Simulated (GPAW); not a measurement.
# What passes: one C atom in an In chain

The transmission of one C atom in an In chain, at zero bias (RPBE in GPAW, DZP basis). The grey steps count the channels that the perfect lead has open at each energy, the most that could pass. The atoms stand where they were built, without relaxation. Spin–orbit coupling is left out. Both spins are treated alike.

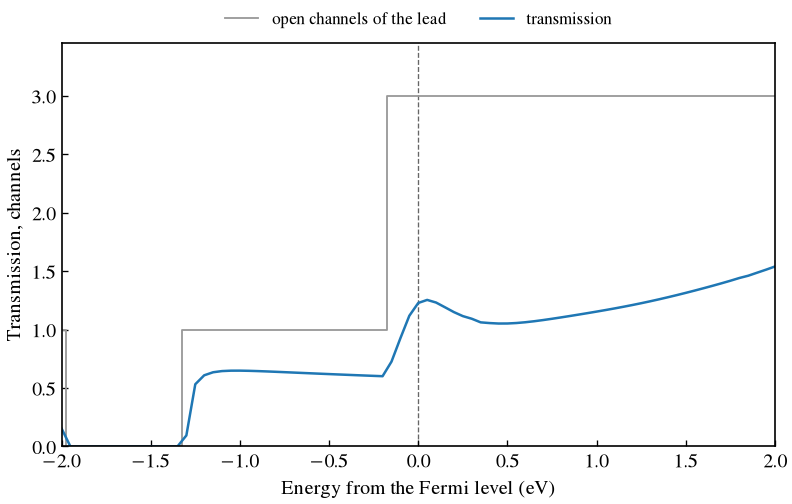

At the Fermi level the lead offers three channels for each spin, of which 1.23 get through. That makes a conductance of 1.23 G₀ (G₀ = 2e²/h) at low temperature; averaged over the energies that count at 300 K it is 1.19 G₀. The leads are straight, evenly spaced chains, which a free chain of such atoms needn't be.

Unless a measurement is named, the values are calculated.

Run time: 60 s on 1 thread of Intel Xeon Platinum 8488C (Sapphire Rapids), shared host (GPAW, transmission, RPBE, LCAO, In10C, 11 atoms, k-mesh 1×1×3, basis dzp, transverse mesh 1×1).
